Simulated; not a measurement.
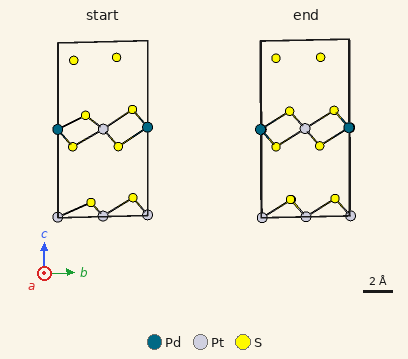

The structure of a crystal of PdPt$_{3}$S$_{8}$ (a generated structure, set up in P1) (coarse preliminary run) before (left) and after (right) a relaxation, at one scale.

The picture is a ball-and-stick view of the cell of the calculation, seen along the a axis.

Method: DFT PBE, scalar-relativistic, plane waves, PAW.

Input file:
```yaml
crystal:
  lattice:
    - [-0.0615799004, -3.6852826261, -0.0093480717]
    - [-6.2883315709, -0.1066542242, -0.0820040824]
    - [-0.1538417976, -0.0328553651, -12.2329980084]
  atoms:
    - { symbol: Pd, position: [0.008623116, -0.0030991836, 0.5053442533] }
    - { symbol: Pt, position: [0.0365205973, -0.0026555228, 0.0036222361] }
    - { symbol: Pt, position: [0.482415992, 0.5013444299, 0.0036823315] }
    - { symbol: Pt, position: [0.4799581199, 0.5044917917, 0.50093514] }
    - { symbol: S, position: [0.0364663956, 0.6521591674, 0.9087931135] }
    - { symbol: S, position: [-0.0303676158, 0.671572989, 0.3982017249] }
    - { symbol: S, position: [0.5286171236, 0.1753567624, 0.8982113899] }
    - { symbol: S, position: [0.4800906416, 0.1635603508, 0.4040519223] }
    - { symbol: S, position: [0.5103250768, 0.8294125594, 0.6083558378] }
    - { symbol: S, position: [0.5286623982, 0.8342283962, 0.1040936133] }
    - { symbol: S, position: [-0.0509174596, 0.3067085813, 0.5818841776] }
    - { symbol: S, position: [-0.0103943857, 0.3669196782, 0.08282426] }
basis:
  ecutwfc: 420
kpoints:
  mp_grid: { grid: [4, 2, 1] }
hamiltonian:
  xc: pbe
scf:
  occupations: { method: gaussian, width: 0.1 }
  lower_state_search: "off"
output:
  forces: true
  stress: true
  eigenvalues: true
relax:
  adjacent_minimum: "off"
  f_tol: 0.025
  max_steps: 60
  cell: { stress_tol: 0.25 }
```

Launched with:
```bash
dft run input.yaml --threads 4 --pin off --max-ram 8192MiB --backend cpu --events-out ev --progress --plain --runs-dir out
```

### Summarise the run.

The largest move relative to the cell is that of S12, 0.31 Å along [1 −2 1]. Largest moves by element: S 0.31 Å, Pt 0.11 Å, Pd 0.10 Å. Cell: a 3.686 → 3.576 Å (−3.0 %), b 6.290 → 6.185 Å (−1.7 %), c 12.234 → 12.368 Å (+1.1 %), α 88.5° → 89.1°, γ 88.1° → 90.0°. Volume −3.5 %. Among the contacts that change: S5–S12 2.757 → 3.213 Å, Pd1–S11 2.187 → 2.407 Å, Pt3–S5 2.193 → 2.403 Å, Pt3–S12 2.235 → 2.404 Å. Bond angles that change, for instance: S12–Pt3–S12 110.9° → 96.1°, Pt3–S12–Pt3 110.9° → 96.1°, Pd1–S11–Pt4 110.0° → 95.9°. The space group stays P1 (No. 1). After 4 accepted moves (5 points after the start) the energy has fallen by 160 meV per atom. The largest force component goes from 3 to 0.012 eV/Å. Pressure: 0.08 GPa at the start and −0.02 GPa at the end. The SCF was repeated once at an unchanged geometry on a basis and grid sized afresh for the cell, which shifted the energy by 0.1 meV per atom at most.

The PBE cell relaxation behind this (12 atoms in its input) took 32 s (wall time) on 4 threads of Intel Xeon at 2.7 GHz, with a peak memory of 0.71 GiB. The host was shared, so the time is rough. The program was a development build.
